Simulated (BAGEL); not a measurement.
# One shape, several levels: SiH2ClO (SMILES O[SiH]Cl)

Aim: a comparison of 3 runs (UHF/STO-3G, UHF/3-21G, UHF/def2-TZVP) of SiH2ClO. 

Program for the calculation: BAGEL 1.2.2.

19 further runs of the same task are left out: 2 that didn't finish, 17 set aside as unsound or not needed.

## 1. Starting point

SiH2ClO: 5 atoms, total charge 0, spin state doublet. As SMILES, `O[SiH]Cl`. The Si2–Cl3 distance was set to 3.098 Å, away from the relaxed value. At this shape a bond of the SMILES string is far longer than usual.

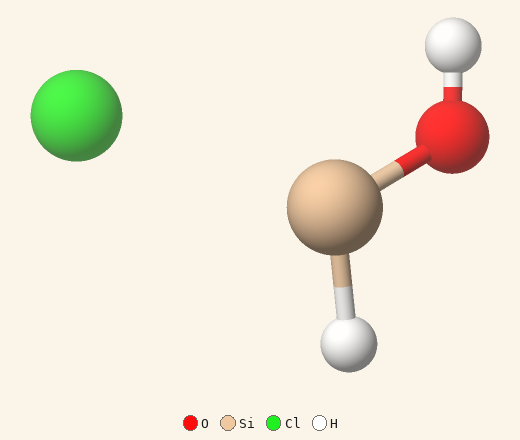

The structure, seen from a chosen angle (oxygen red, silicon light orange, chlorine green, hydrogen white).

## 2. The energy at UHF/STO-3G (density fitting with qzvpp-jkfit) (run 1)

The input, hf.json:

```json
{ "bagel": [

{
  "title": "molecule",
  "basis": "sto-3g",
  "df_basis": "qzvpp-jkfit",
  "angstrom": true,
  "geometry": [
    { "atom": "O", "xyz": [      -1.655571,       0.028311,      -1.111309 ] },
    { "atom": "Si", "xyz": [      -0.941771,       0.940111,       0.049191 ] },
    { "atom": "Cl", "xyz": [       1.606600,      -0.440800,       1.143600 ] },
    { "atom": "H", "xyz": [      -1.873571,      -0.882889,      -0.904809 ] },
    { "atom": "H", "xyz": [      -0.533471,       2.196611,      -0.635909 ] }
  ]
},

{
  "title": "uhf",
  "nopen": 1
},

{
  "title": "print",
  "file": "orbitals.molden",
  "orbitals": true
}

]}
```

Started as:

```
BAGEL_NUM_THREADS=1 BAGEL hf.json > hf.out
```

Output:

```text
* using 1 threads per process

  ===============================================================
  ===============================================================

  *** Geometry ***

  { "atom" : "O", "xyz" : [     -3.128576,      0.053500,     -2.100070 ] },
  { "atom" : "Si", "xyz" : [     -1.779689,      1.776552,      0.092958 ] },
  { "atom" : "Cl", "xyz" : [      3.036034,     -0.832991,      2.161091 ] },
  { "atom" : "H", "xyz" : [     -3.540536,     -1.668418,     -1.709841 ] },
  { "atom" : "H", "xyz" : [     -1.008114,      4.150993,     -1.201694 ] },

  Number of auxiliary basis functions:      369

  Since a DF basis is specified, we compute 2- and 3-index integrals:
    o Being stored without compression. Storage requirement is 0.002 GB

  Number of basis functions:       25
  Number of electrons      :       41

    * METHOD: MOLECULE                             0.10

  *** Open-shell HF ***

  === Nuclear Repulsion ===
   113.9152579462

      * DIIS with orbital gradients will be used.

  === UHF iteration (sto-3g) ===
      0       -814.98412783          0.02928559           0.03
      1       -815.06256877          0.01404536           0.03
      2       -815.07839853          0.00673819           0.03
[... 27 lines of this table left out ...]
     30       -815.10293622          0.00000001           0.03
    * SCF iteration converged.

    * S^2 (UHF) is 0.8867

    * Permanent dipole moment:
           (    1.042307,    -0.135286,     0.104659) a.u.

    * METHOD: UHF                                  0.88

    * METHOD: PRINT                                0.00

  ===============================================================
```

Wall time 2.1 s (1 thread of Intel Xeon Platinum 8488C (Sapphire Rapids), shared host); peak memory 0.08 GiB.

## 3. The energy at UHF/3-21G (density fitting with qzvpp-jkfit) (run 2)

The input, input.json:

```json
{ "bagel" : [

{
  "title" : "molecule",
  "basis" : "3-21g",
  "df_basis" : "qzvpp-jkfit",
  "angstrom" : true,
  "geometry" : [
    { "atom" : "O", "xyz" : [      -1.655571,       0.028311,      -1.111309 ] },
    { "atom" : "Si", "xyz" : [      -0.941771,       0.940111,       0.049191 ] },
    { "atom" : "Cl", "xyz" : [       1.606600,      -0.440800,       1.143600 ] },
    { "atom" : "H", "xyz" : [      -1.873571,      -0.882889,      -0.904809 ] },
    { "atom" : "H", "xyz" : [      -0.533471,       2.196611,      -0.635909 ] }
  ]
},

{
  "title" : "uhf",
  "nopen" : 1
},

{
  "title" : "print",
  "file" : "orbitals.molden",
  "orbitals" : true
}

]}
```

Started as:

```
BAGEL_NUM_THREADS=1 BAGEL input.json > input.out
```

Output:

```text
* using 1 threads per process

  ===============================================================
  ===============================================================

  *** Geometry ***

  { "atom" : "O", "xyz" : [     -3.128576,      0.053500,     -2.100070 ] },
  { "atom" : "Si", "xyz" : [     -1.779689,      1.776552,      0.092958 ] },
  { "atom" : "Cl", "xyz" : [      3.036034,     -0.832991,      2.161091 ] },
  { "atom" : "H", "xyz" : [     -3.540536,     -1.668418,     -1.709841 ] },
  { "atom" : "H", "xyz" : [     -1.008114,      4.150993,     -1.201694 ] },

  Number of auxiliary basis functions:      369

  Since a DF basis is specified, we compute 2- and 3-index integrals:
    o Being stored without compression. Storage requirement is 0.004 GB

  Number of basis functions:       39
  Number of electrons      :       41

    * METHOD: MOLECULE                             0.10

  *** Open-shell HF ***

  === Nuclear Repulsion ===
   113.9152579462

      * DIIS with orbital gradients will be used.

  === UHF iteration (3-21g) ===
      0       -820.10839001          0.05895182           0.04
      1       -820.22645068          0.04013812           0.04
      2       -820.26130237          0.02699604           0.03
[... 31 lines of this table left out ...]
     34       -820.28817902          0.00000001           0.05
    * SCF iteration converged.

    * S^2 (UHF) is 0.8941

    * Permanent dipole moment:
           (    1.564181,    -0.310917,     0.241950) a.u.

    * METHOD: UHF                                  1.62

    * METHOD: PRINT                                0.00

  ===============================================================
```

Run time: 3.3 s. Hardware: 1 thread of Intel Xeon Platinum 8488C (Sapphire Rapids), shared host; peak memory 0.08 GiB.

## 4. The energy at UHF/def2-TZVP (density fitting with qzvpp-jkfit) (run 3)

Changes to input.json since step 3:

```diff
@@ -4,3 +4,3 @@
   "title" : "molecule",
-  "basis" : "3-21g",
+  "basis" : "def2-tzvp.json",
   "df_basis" : "qzvpp-jkfit",
@@ -16,12 +16,5 @@
 
-{
-  "title" : "uhf",
-  "nopen" : 1
-},
+{ "title" : "uhf", "nopen" : 1 },
 
-{
-  "title" : "print",
-  "file" : "orbitals.molden",
-  "orbitals" : true
-}
+{ "title" : "print", "file" : "orbitals.molden", "orbitals" : true }
```

The basis set def2-TZVP is read from a file made from the Basis Set Exchange's data (not shown).

Started as:

```
BAGEL_NUM_THREADS=1 BAGEL input.json > input.out
```

Output:

```text
* using 1 threads per process

  ===============================================================
  ===============================================================

  *** Geometry ***

  { "atom" : "O", "xyz" : [     -3.128576,      0.053500,     -2.100070 ] },
  { "atom" : "Si", "xyz" : [     -1.779689,      1.776552,      0.092958 ] },
  { "atom" : "Cl", "xyz" : [      3.036034,     -0.832991,      2.161091 ] },
  { "atom" : "H", "xyz" : [     -3.540536,     -1.668418,     -1.709841 ] },
  { "atom" : "H", "xyz" : [     -1.008114,      4.150993,     -1.201694 ] },

  Number of auxiliary basis functions:      369

  Since a DF basis is specified, we compute 2- and 3-index integrals:
    o Being stored without compression. Storage requirement is 0.040 GB

  Number of basis functions:      117
  Number of electrons      :       41

    * METHOD: MOLECULE                             0.25

  *** Open-shell HF ***

  === Nuclear Repulsion ===
   113.9152579462

      * DIIS with orbital gradients will be used.

  === UHF iteration (def2-tzvp.json) ===
      0       -824.18356788          0.04410564           0.20
      1       -824.33468168          0.03503685           0.21
      2       -824.41090687          0.02539378           0.22
[... 36 lines of this table left out ...]
     39       -824.48777444          0.00000001           0.21
    * SCF iteration converged.

    * S^2 (UHF) is 0.9878

    * Permanent dipole moment:
           (    1.378326,    -0.271687,     0.332862) a.u.

    * METHOD: UHF                                  8.44

    * METHOD: PRINT                                0.04

  ===============================================================
```

Run time: 10 s. Hardware: 1 thread of Intel Xeon Platinum 8488C (Sapphire Rapids), shared host; peak memory 0.12 GiB.

## 5. Overview of the runs

| run | level | energy (Eh) | dipole moment (D) | ⟨S²⟩ | wall time |
| --- | --- | --- | --- | --- | --- |
| 1 | UHF/STO-3G (density fitting with qzvpp-jkfit) | -815.102936 | 2.68 | 0.887 | 2.1 s |
| 2 | UHF/3-21G (density fitting with qzvpp-jkfit) | -820.288179 | 4.10 | 0.894 | 3.3 s |
| 3 | UHF/def2-TZVP (density fitting with qzvpp-jkfit) | -824.487774 | 3.67 | 0.988 | 10 s |

## 6. Summary of results

```
            quantity          value
 run 3: total energy  -824.48777 Eh
run 3: dipole moment         3.67 D
         run 3: ⟨S²⟩          0.988
```

In words: The dipole moment (its size) runs from 2.68 D (UHF/STO-3G) to 4.10 D (UHF/3-21G). In run 1 the basis is minimal, so the values are rough. Spin contamination of the reference: run 3 ⟨S²⟩ = 0.99, run 2 ⟨S²⟩ = 0.89, run 1 ⟨S²⟩ = 0.89. All runs together took 16 s, the longest 10 s.
